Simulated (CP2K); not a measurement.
# revPBE-D3(BJ)/TZV2P-MOLOPT-PBE-GTH (core potential) run of AlNH4O2 (SMILES [NH2][Al]([OH])[OH])

What is the energy change on altering one bond length of AlNH4O2 at revPBE-D3(BJ)/TZV2P-MOLOPT-PBE-GTH (core potential)? 

The calculation is run with CP2K 2026.2.

### Step 1. The structure to begin with

The species is AlNH4O2 (8 atoms), meant as a singlet with charge 0. SMILES: `[NH2][Al]([OH])[OH]`. The coordinates come from a PBE0-D4/def2-TZVP relaxation. This is one conformer, not always the lowest.

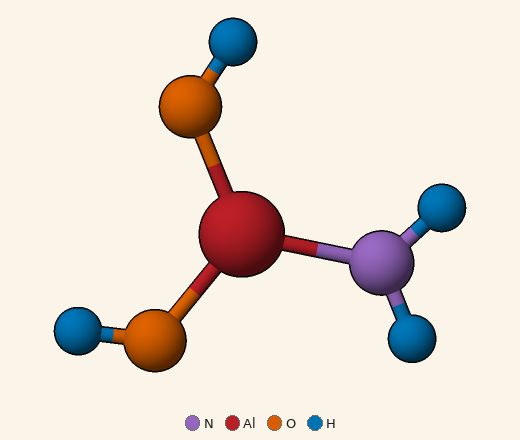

Viewed from a chosen angle; nitrogen purple, aluminium red, oxygen orange, hydrogen blue.

### Step 2. The energy at revPBE-D3(BJ)/TZV2P-MOLOPT-PBE-GTH (core potential)

The input, run.inp:

```
&GLOBAL
    PROJECT_NAME run
    RUN_TYPE ENERGY
    PRINT_LEVEL MEDIUM
&END GLOBAL

&FORCE_EVAL
    METHOD QUICKSTEP
    &DFT
        BASIS_SET_FILE_NAME BASIS_MOLOPT_UZH
        POTENTIAL_FILE_NAME POTENTIAL_UZH
        # Quickstep
        &QS
            METHOD GPW
            EPS_DEFAULT 1.0E-10
        &END QS
        # plane-wave cutoff in Ry
        &MGRID
            CUTOFF 400
            REL_CUTOFF 50
            NGRIDS 4
        &END MGRID
        &POISSON
            PERIODIC NONE
            POISSON_SOLVER MULTIPOLE
        &END POISSON
        # self-consistent field
        &SCF
            SCF_GUESS ATOMIC
            EPS_SCF 1.0E-06
            MAX_SCF 50
            &OT
                MINIMIZER DIIS
                PRECONDITIONER FULL_ALL
            &END OT
            &OUTER_SCF
                EPS_SCF 1.0E-06
                MAX_SCF 5
            &END OUTER_SCF
        &END SCF
        &XC
            &XC_FUNCTIONAL
                &PBE
                    PARAMETRIZATION REVPBE
                &END PBE
            &END XC_FUNCTIONAL
            &VDW_POTENTIAL
                POTENTIAL_TYPE PAIR_POTENTIAL
                &PAIR_POTENTIAL
                    TYPE DFTD3(BJ)
                    PARAMETER_FILE_NAME dftd3.dat
                    REFERENCE_FUNCTIONAL revPBE
                    R_CUTOFF 15
                &END PAIR_POTENTIAL
            &END VDW_POTENTIAL
        &END XC
        # extra output
        &PRINT
            &MOMENTS
                PERIODIC F
                REFERENCE COM
                MAX_MOMENT 1
            &END MOMENTS
            &MO_CUBES
                NLUMO 1
                NHOMO -1
                WRITE_CUBE F
            &END MO_CUBES
            &HIRSHFELD OFF
            &END HIRSHFELD
        &END PRINT
    &END DFT
    &SUBSYS
        &CELL
            ABC 10.7 11.6 8.2
            PERIODIC NONE
        &END CELL
        &COORD
            UNIT bohr
            N     -0.8568018     2.5906255     0.3004665
            Al     0.0413850    -0.5939409    -0.0287238
            O      2.9657362    -1.5233082    -0.9465638
            O     -2.1544768    -2.8272193     0.6126492
            H      0.2509556     4.1007057    -0.0170075
            H     -2.5938381     3.1407248     0.8460304
            H      4.3218036    -0.4040234    -1.3468078
            H     -1.8005311    -4.5916565     0.4746992
        &END COORD
        &TOPOLOGY
            &CENTER_COORDINATES
            &END CENTER_COORDINATES
        &END TOPOLOGY
        &KIND N
            BASIS_SET TZV2P-MOLOPT-PBE-GTH-q5
            POTENTIAL GTH-PBE-q5
        &END KIND
        &KIND Al
            BASIS_SET TZV2P-MOLOPT-PBE-GTH-q3
            POTENTIAL GTH-PBE-q3
        &END KIND
        &KIND O
            BASIS_SET TZV2P-MOLOPT-PBE-GTH-q6
            POTENTIAL GTH-PBE-q6
        &END KIND
        &KIND H
            BASIS_SET TZV2P-MOLOPT-PBE-GTH-q1
            POTENTIAL GTH-PBE-q1
        &END KIND
    &END SUBSYS
&END FORCE_EVAL
```

On the command line:

```console
OMP_NUM_THREADS=1 cp2k.psmp -i run.inp -o run.out
```

Output:

```text
CP2K| version string:                                       CP2K version 2026.2
[...]
 GLOBAL| Method name                                                        CP2K
[...]
 GLOBAL| Run type                                                         ENERGY
[...]
 DFT| Spin restricted Kohn-Sham (RKS) calculation                            RKS
 DFT| Multiplicity                                                             1
[...]
 DFT| Charge                                                                   0
[...]
 FUNCTIONAL| PBE:
[...]
 QS| Method:                                                                 GPW
[...]
 QS| Density cutoff [a.u.]:                                                200.0
[...]
 QS| Relative density cutoff [a.u.]:                                        25.0
[...]
                             - Atoms:                                          8
[...]
                             - Spherical basis functions:                    172
[...]
 Number of electrons:                                                         24
[...]
     1 OT DIIS     0.15E+00    2.1     0.11594467       -43.6430390329 -4.36E+01
[...]
    28 OT DIIS     0.15E+00    2.2     0.00000074       -46.6369594261 -1.45E-10
  *** SCF run converged in    28 steps ***
[...]
  Overlap energy of the core charge distribution:               0.00000032213253
  Self energy of the core charge distribution:               -119.19783282391356
  Core Hamiltonian energy:                                     34.60761018931765
  Hartree energy:                                              49.93935426197875
  Exchange-correlation energy:                                -11.97596923608562
  Dispersion energy:                                           -0.01012213957002
  Total energy:                                               -46.63695942614027
[...]
                     Mulliken Population Analysis
 #  Atom  Element  Kind  Atomic population                           Net charge
       1     N        1          5.424239                             -0.424239
       2     Al       2          1.926810                              1.073190
       3     O        3          6.505187                             -0.505187
       4     O        3          6.498473                             -0.498473
       5     H        4          0.942551                              0.057449
       6     H        4          0.934332                              0.065668
       7     H        4          0.885643                              0.114357
       8     H        4          0.882765                              0.117235
 # Total charge                             24.000000                  0.000000
[...]
  Dipole moment [Debye]
    X=  0.8813869E+00 Y=  0.1287299E+01 Z= -0.2542758E+00  Total=      1.5807082
[...]
 HOMO - LUMO gap [eV] :    4.975890
 ENERGY| Total FORCE_EVAL ( QS ) energy [hartree]            -46.636959426140272
[...]
```

Run time: 70 s. Hardware: 1 thread of Intel Xeon at 2.70GHz, shared host; peak memory 0.85 GiB.

### Step 3. The distorted shape at the same level

The input, calc.inp:

```
&GLOBAL
  PROJECT calc
  RUN_TYPE ENERGY
  PRINT_LEVEL MEDIUM
&END

&FORCE_EVAL
  METHOD Quickstep
  &DFT
    BASIS_SET_FILE_NAME BASIS_MOLOPT_UZH
    POTENTIAL_FILE_NAME POTENTIAL_UZH
    &QS
      METHOD GPW
      EPS_DEFAULT 1.0E-10
    &END
    # real-space grids
    &MGRID
      CUTOFF 400
      REL_CUTOFF 50
      NGRIDS 4
    &END
    # no periodic images
    &POISSON
      PERIODIC NONE
      POISSON_SOLVER MULTIPOLE
    &END
    &SCF
      SCF_GUESS ATOMIC
      EPS_SCF 1.0E-06
      MAX_SCF 40
      &OT
        MINIMIZER DIIS
        PRECONDITIONER FULL_ALL
      &END
      &OUTER_SCF
        EPS_SCF 1.0E-06
        MAX_SCF 10
      &END
    &END
    # functional
    &XC
      &XC_FUNCTIONAL
        &PBE
          PARAMETRIZATION REVPBE
        &END
      &END
      &VDW_POTENTIAL
        POTENTIAL_TYPE PAIR_POTENTIAL
        &PAIR_POTENTIAL
          TYPE DFTD3(BJ)
          PARAMETER_FILE_NAME dftd3.dat
          REFERENCE_FUNCTIONAL revPBE
          R_CUTOFF 15
        &END
      &END
    &END
    &PRINT
      &MOMENTS
        PERIODIC F
        REFERENCE COM
        MAX_MOMENT 1
      &END
      &MO_CUBES
        NLUMO 1
        NHOMO -1
        WRITE_CUBE F
      &END
      &HIRSHFELD OFF
      &END
    &END
  &END
  &SUBSYS
    &CELL
      ABC 11.1 11.6 8.3
      PERIODIC NONE
    &END
    &COORD
      N     -0.917641     1.518437     0.304707
      Al    -0.442341    -0.166763     0.130507
      O      1.569400    -0.806100    -0.500900
      O     -1.604341    -1.348563     0.469907
      H     -0.331441     2.317537     0.136707
      H     -1.836841     1.809537     0.593407
      H      2.287000    -0.213800    -0.712700
      H     -1.417041    -2.282263     0.396907
    &END
    &TOPOLOGY
      &CENTER_COORDINATES
      &END
    &END
    &KIND N
      BASIS_SET TZV2P-MOLOPT-PBE-GTH-q5
      POTENTIAL GTH-PBE-q5
    &END
    &KIND Al
      BASIS_SET TZV2P-MOLOPT-PBE-GTH-q3
      POTENTIAL GTH-PBE-q3
    &END
    &KIND O
      BASIS_SET TZV2P-MOLOPT-PBE-GTH-q6
      POTENTIAL GTH-PBE-q6
    &END
    &KIND H
      BASIS_SET TZV2P-MOLOPT-PBE-GTH-q1
      POTENTIAL GTH-PBE-q1
    &END
  &END
&END
```

On the command line:

```console
OMP_NUM_THREADS=1 cp2k.psmp calc.inp > calc.out
```

Output:

```text
CP2K| version string:                                       CP2K version 2026.2
[...]
 GLOBAL| Method name                                                        CP2K
[...]
 GLOBAL| Run type                                                         ENERGY
[...]
 DFT| Spin restricted Kohn-Sham (RKS) calculation                            RKS
 DFT| Multiplicity                                                             1
[...]
 DFT| Charge                                                                   0
[...]
 FUNCTIONAL| PBE:
[...]
 QS| Method:                                                                 GPW
[...]
 QS| Density cutoff [a.u.]:                                                200.0
[...]
 QS| Relative density cutoff [a.u.]:                                        25.0
[...]
                             - Atoms:                                          8
[...]
                             - Spherical basis functions:                    172
[...]
 Number of electrons:                                                         24
[...]
     1 OT DIIS     0.15E+00    2.1     0.11826031       -43.5845378451 -4.36E+01
[...]
    38 OT DIIS     0.15E+00    2.3     0.00000092       -46.5813881243 -4.04E-10
  *** SCF run converged in    38 steps ***
[...]
  Overlap energy of the core charge distribution:               0.00000031988365
  Self energy of the core charge distribution:               -119.19783282391356
  Core Hamiltonian energy:                                     34.26342094789441
  Hartree energy:                                              50.22753203300361
  Exchange-correlation energy:                                -11.86506510816631
  Dispersion energy:                                           -0.00944349295623
  Total energy:                                               -46.58138812425443
[...]
                     Mulliken Population Analysis
 #  Atom  Element  Kind  Atomic population                           Net charge
       1     N        1          5.396964                             -0.396964
       2     Al       2          1.865308                              1.134692
       3     O        3          6.644112                             -0.644112
       4     O        3          6.467474                             -0.467474
       5     H        4          0.929254                              0.070746
       6     H        4          0.921423                              0.078577
       7     H        4          0.898611                              0.101389
       8     H        4          0.876854                              0.123146
 # Total charge                             24.000000                 -0.000000
[...]
  Dipole moment [Debye]
    X= -0.1018305E+01 Y=  0.1670550E+01 Z=  0.3544572E+00  Total=      1.9882970
[...]
 HOMO - LUMO gap [eV] :    3.888063
 ENERGY| Total FORCE_EVAL ( QS ) energy [hartree]            -46.581388124254431
[...]
```

Wall time 90 s (1 thread of Intel Xeon at 2.70GHz, shared host); peak memory 0.86 GiB.

### Step 4. What came out

Level: revPBE-D3(BJ)/TZV2P-MOLOPT-PBE-GTH (core potential).

```
                                                          quantity          value
                                         first shape: total energy   -46.63696 Eh
                                        first shape: dipole moment         1.58 D
                                          first shape: HOMO energy       -5.88 eV
                                          first shape: LUMO energy       -0.90 eV
                                        first shape: HOMO–LUMO gap        4.98 eV
                                    first shape: dispersion energy  -26.58 kJ/mol
                                     distorted shape: total energy   -46.58139 Eh
                                    distorted shape: dipole moment         1.99 D
                                      distorted shape: HOMO energy       -5.79 eV
                                      distorted shape: LUMO energy       -1.90 eV
                                    distorted shape: HOMO–LUMO gap        3.89 eV
                                distorted shape: dispersion energy  -24.79 kJ/mol
energy change with the Al2–O3 bond stretched from 1.695 to 2.203 Å       1.512 eV
```

**Reading.** With the Al2–O3 bond stretched from 1.695 to 2.203 Å the energy rises by 1.51 eV (146 kJ/mol). The first shape isn't relaxed at this level, so the change isn't measured from a minimum.
